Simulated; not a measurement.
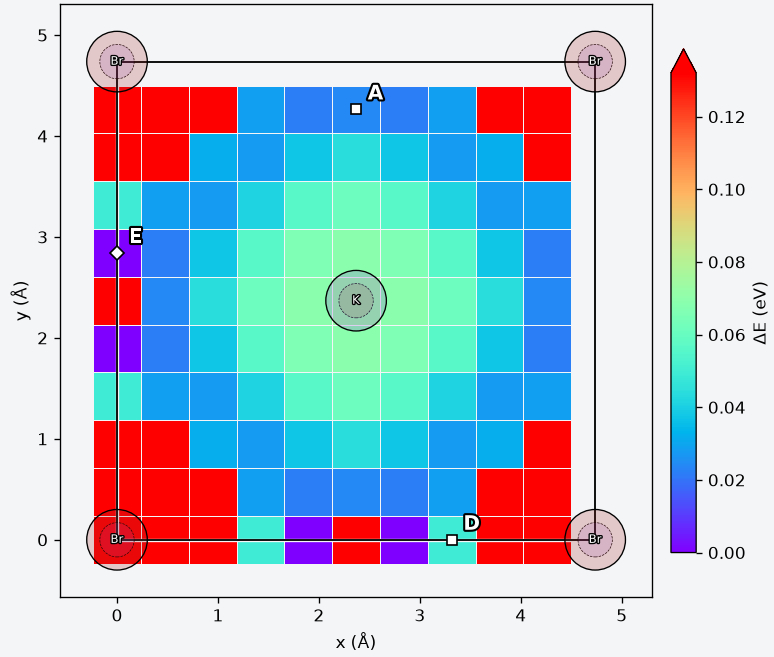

N on a KBr(100) slab cut from the Fm-3m phase, its upper half relaxed before the scan (4 atoms of substrate and one adsorbate in a 1 × 1 cell). N is moved over the surface cell; relaxed at each place: the height of the adsorbate's atoms; substrate rigid; the origin of the map has the adsorbate above Br4. Places are given modulo a cell vector. The map is drawn in real space over the plane of the surface. The scan uses a 10 × 10 grid; 21 points were computed and 79 follow by symmetry. All energies are given in eV relative to the lowest grid point. Energies and slopes of some neighbouring points disagree (a jump in structure or state, or too coarse a mesh). The relaxed height changes by up to 2.2 Å between neighbouring points. The magnetic moment jumps between some neighbouring points. With one adsorbate in each 1 × 1 cell, its nearest image is 4.7 Å away, so neighbouring adsorbates interact. Level of theory: DFT PBE, scalar-relativistic, plane waves, PAW. Settings: cutoff 420 eV, k-mesh 6×6×1, gaussian smearing 0.05 eV, spin-polarised.

The picture shows one coloured cell a grid point, labelled circles for the atoms of the top layer and small ones for the second layer, the outline of one cell of the plane, one colour for all values above the top of the scale, lettered points.

**Rank the lettered points by energy, lowest first.**

E (0.000 eV), A (0.024 eV), D (0.049 eV).

Cost: the run behind this (5 atoms in its input) took 15 min (wall time) on 4 threads of Arm Neoverse V1. Launch command: `dft run input.yaml --threads 4 --pin off --max-ram 12288MiB --backend cpu --events-out ev --progress --plain --runs-dir out`. The host was shared, so the time is rough. The program was a development build.
